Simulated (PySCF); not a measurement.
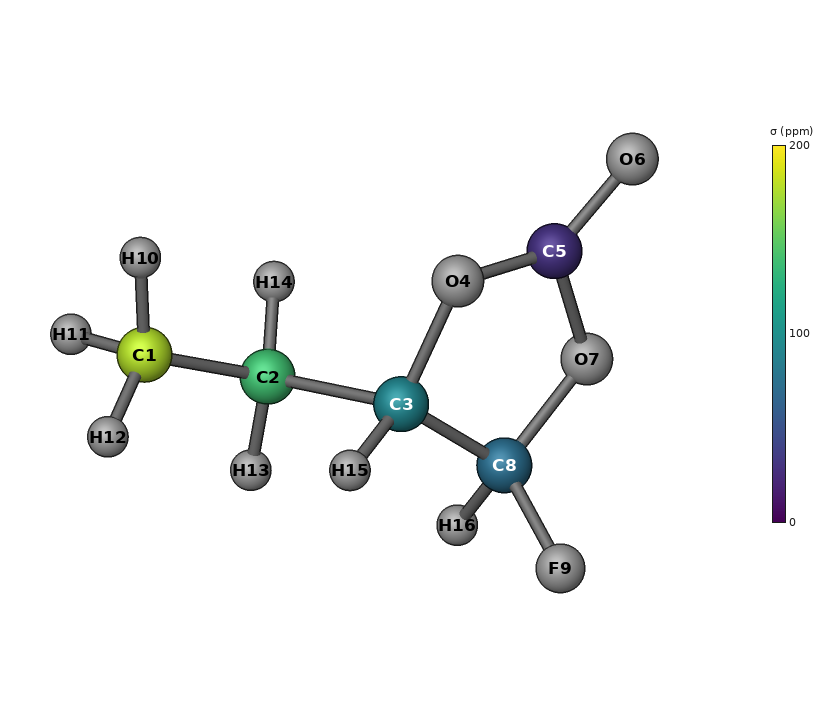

Atoms are coloured by their isotropic NMR shieldings (C only, the others grey). Geometry: a frame of a GFN2-xTB molecular-dynamics simulation, not a minimum. Properties computed with GIAO PBE0/pcSseg-1 NMR shielding, non-relativistic, gas phase (PySCF 2.14.0).

Give the isotropic NMR shieldings of the C atoms atom by atom.

```
atom  σ (ppm)
  C1    176.7
  C2    139.1
  C3     90.8
  C5     29.3
  C8     72.6
```

Time and hardware: the PBE0/pcSseg-1 NMR shielding run behind this (16 atoms in its input) needed 71 s (wall time) on one thread (processor not recorded).
